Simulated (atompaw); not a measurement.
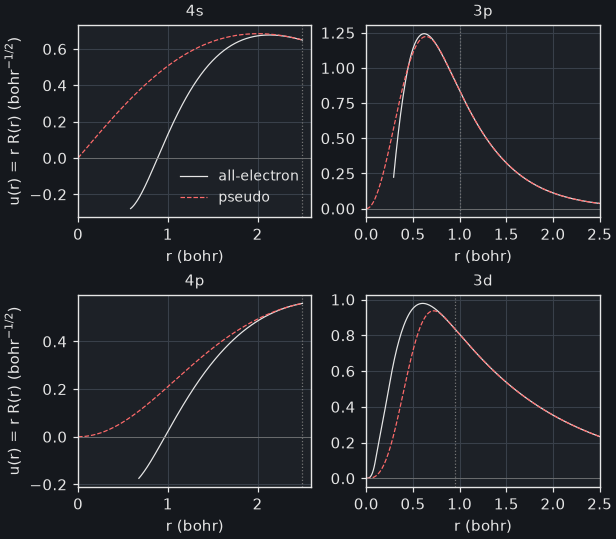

Figure 1. Pseudo-waves (dashed) against the all-electron radial functions (solid). Dotted lines mark the matching radii. The innermost oscillations of some all-electron curves aren't drawn. Pseudo-waves: 4s has no node; 3p has no node; 4p has no node; 3d has no node. 4p has no node although a lower shell of the same l is in the valence; a PAW or ultrasoft set allows that, since orthogonality runs through the overlap operator.

## Pseudopotential generation for Cu

Copper (Cu, Z = 29), core [Ne] 3s2, reference valence 3p6 3d10 4s0 4p0 (an ion of charge +1), valence charge 17. Computed at this level: PAW (atompaw) potential, PBE, scalar-relativistic, made with atompaw 4.2.0.5.

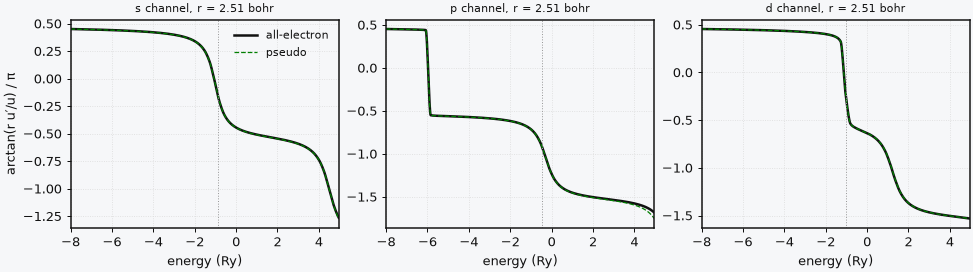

Figure 2. Unwrapped phase arctan(r u′/u) in units of π against energy, all-electron (solid) and pseudo (dashed); the pseudo phase is matched to the all-electron one at the reference energy. Here u = r R(r). A near-vertical step is a level narrower than the spacing of the points behind the curves. The dotted line marks the reference energy of the channel.

- Ghost states: the plot shows none: the two phases stay within 0.23 rad of each other in all channels drawn. The separate test gives: no ghost state below the valence levels in the s, p, d, f channels.
- First channel to depart above its reference energy: the p channel: its phase error passes 0.05 rad 4.3 Ry above its reference energy, while s stays within 0.05 rad to the top of the range.

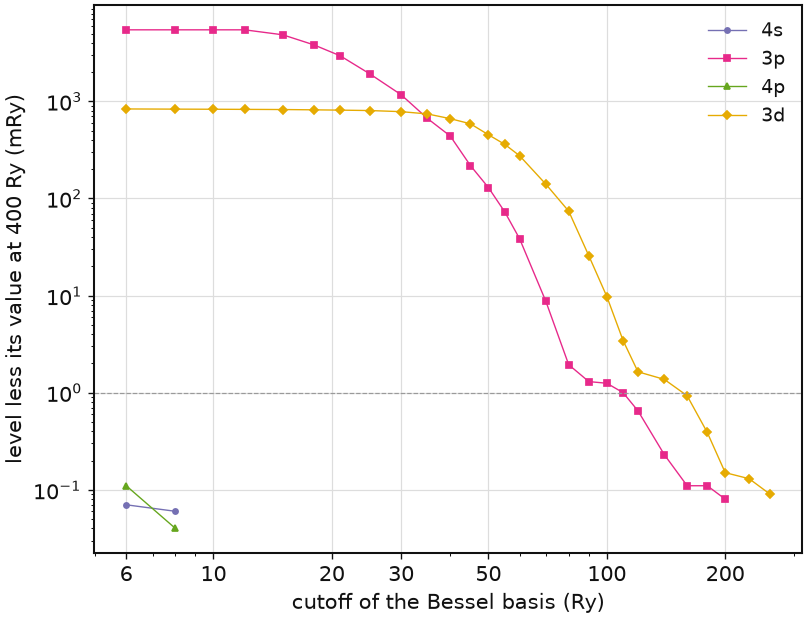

Figure 3. The pseudo-atom Hamiltonian at the reference potential is diagonalised in spherical Bessel functions (20 bohr box) up to the cutoff. Curves: distance of each valence level from its value at 400 Ry.

- Cutoffs for 10 and 1 mRy in the occupation-weighted sum of levels: 160 Ry and 300 Ry, on the ladder of cutoffs that was run.
- Cutoffs from which each level stays within 1 mRy: 4s: 6 Ry or less; 3p: 110 Ry; 4p: 6 Ry or less; 3d: 160 Ry.
- Hardest occupied shell: 3d: its level needs 160 Ry to come within 1 mRy, against 110 Ry for 3p.

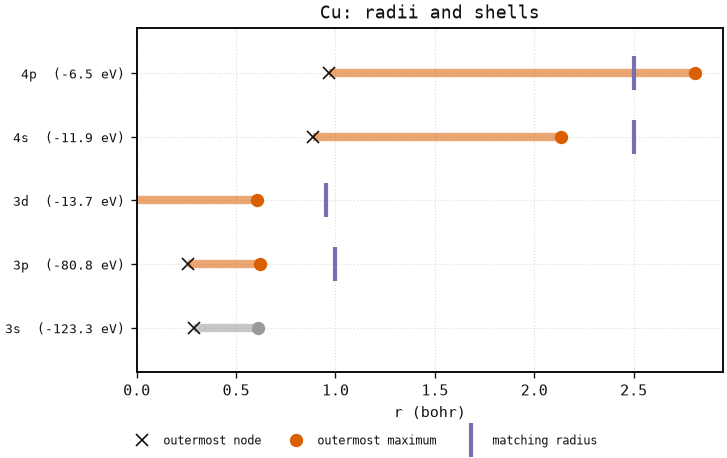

Figure 4. Outer shells of the all-electron reference atom: each bar runs from the outermost node (or the nucleus) to the outermost maximum of u(r); the tick is the radius chosen for the pseudo-wave. Shells without a tick have no pseudo-wave of their own. Levels, nodes and maxima are from ld1.x, scalar-relativistic.

- Radii against the shells: 3p: 1.00 bohr, outside the maximum; 3d: 0.95 bohr, outside the maximum; 4s: 2.50 bohr, outside the maximum; 4p: 2.50 bohr, between node and maximum.

Input and output of the run follow.

**Input file**
```
Cu 29
GGA-PBE scalarrelativistic loggrid 1500 logderivrange -8 5 326
4 4 3 0 0 0
4 0 0
4 1 0
0 0 0
c
c
c
v
c
v
v
v
2
2.50 2.25 1.90 1.40
y
4.3
n
n
y
4.6
n
custom rrkj gramschmidtortho sinc
bessel
2.50
2.50
1.00
2.50
0.95
0.95
```

The lines that ask for output files, and the closing END, are left off the end of the input.

Command:
```bash
atompaw < Cu.input > Cu.log
```

**Output**
```
 Completed calculations for Cu (AE)

 Exchange-correlation type: GGA, Perdew-Burke-Ernzerhof

 Radial integration grid is logarithmic
 r0 =   2.8831811E-04 h =   8.3612251E-03   n =      1500 rmax =   8.0000000E+01

 Scalar relativistic calculation

 AEatom converged in  33 iterations
   nz     =  29.00
   delta  =       8.456147085640E-17

 All Electron Orbital energies:
  n  l      occupancy      energy
  1  0      2.0000000E+00 -6.5118376E+02
  2  0      2.0000000E+00 -7.8705812E+01
  3  0      2.0000000E+00 -9.0640125E+00
  4  0      0.0000000E+00 -8.7405789E-01
  2  1      6.0000000E+00 -6.8013575E+01
  3  1      6.0000000E+00 -5.9382623E+00
  4  1      0.0000000E+00 -4.8135636E-01
  3  2      1.0000000E+01 -1.0038858E+00

 Total energy
   Total                    :    -3309.09947436737912

 ---
 Completed calculations for Cu (SC)

 Exchange-correlation type: GGA, Perdew-Burke-Ernzerhof

 Radial integration grid is logarithmic
 r0 =   2.8831811E-04 h =   8.3612251E-03   n =      1500 rmax =   8.0000000E+01

 Scalar relativistic calculation

 SCatom converged in   2 iterations
   nz     =  29.00
   delta  =       8.160283132006E-17

 Valence Electron Orbital energies:
  n  l      occupancy      energy
   4  0      0.0000000E+00 -8.7405789E-01
   3  1      6.0000000E+00 -5.9382623E+00
   4  1      0.0000000E+00 -4.8135636E-01
   3  2      1.0000000E+01 -1.0038858E+00

 Total energy
   Total                    :    -3309.09947436135963
   Valence                  :     -397.38330868767719

 PAW parameters:
       lmax =            2
         rc =    2.5102144940086304
        irc =         1086
   rc_shape =    2.2516405656465772
    rc_vloc =    1.9048652701433539
    rc_core =    1.4096677214696889
   Vloc: truncated form - Vps(r)=A.sin(qr)/r for r<rc
   Projector type: RRKJ pseudization + Gram-Schmidt ortho.
   Sinc^2 compensation charge shape zeroed at   2.2516E+00

 Number of basis functions     6
 No.   n  nodes  l      Energy         Cp coeff         Occ
  1    4    3    0   -0.8740579E+00  0.1000000E+01  0.0000000E+00
  2  999    4    0    0.4300000E+01  0.2157051E+00  0.0000000E+00
  3    3    1    1   -0.5938262E+01  0.1000000E+01  0.6000000E+01
  4    4    2    1   -0.4813564E+00  0.8736871E+00  0.0000000E+00
  5    3    0    2   -0.1003886E+01  0.1000000E+01  0.1000000E+02
  6  999    1    2    0.4600000E+01  0.3114027E+00  0.0000000E+00

 Eigenvalues of overlap operator (in the basis of projectors):
    1        3.62740912E-02
    2        3.40591766E-01
    3        6.69078626E-01
    4        7.41148641E-01
    5        5.08920740E+00
    6        1.37937433E+01

 Orbital leakage outside PAW augmentation regions
   orb  is_core?  %out_of_sphere
   1 0    T           0.00
   2 0    T          -0.00
   3 0    T           0.00
   4 0    F          47.66
   2 1    T           0.00
   3 1    F           0.03
   4 1    F          73.54
   3 2    F           3.21

 Summary of PAW energies
   Total valence energy     :   -397.38258396886681
   Smooth energy            :    106.28156630973059
   One center               :   -503.66415027859739
   Smooth kinetic           :    157.06838678415971
   Vloc energy              :    -32.41723470728516
   Smooth exch-corr         :    -26.58825746839703
   One-center xc            :   -108.17354784095313
```

**Key numbers**

- outcome: generated
- cutoffs needed: 160 Ry and 300 Ry (the cutoffs, on a coarse ladder, from which the occupation-weighted sum of valence levels, in a spherical-Bessel basis at the reference potential, stays within 10 and 1 mRy of its value at 400 Ry); ghost states and empty shells don't enter this sum
- ghost test: no ghost state below the valence levels in the s, p, d, f channels (spherical-Bessel basis up to 400 Ry, 20 bohr box)
- lowest eigenvalue of the overlap operator S in a Bessel basis (separate test): 0.15 (s channel)
- overlap eigenvalues printed by atompaw (projector basis): 0.0363, 0.341, 0.669, 0.741, 5.09, 13.8
- share of each valence orbital outside the PAW sphere: 4s 48 %, 3p 0 %, 4p 74 %, 3d 3 %
- range over which the phases arctan(r u′/u) at the test radius agree within 0.05 rad (a looser test near the poles than one of phase shifts): s: over the whole range computed; p: up to about 3.8 Ry; d: over the whole range computed
- valence energy, all-electron and PAW: −397.3833 and −397.3826 Ry
- hardware: 1 CPU thread, shared host
- wall time: 2.6 s
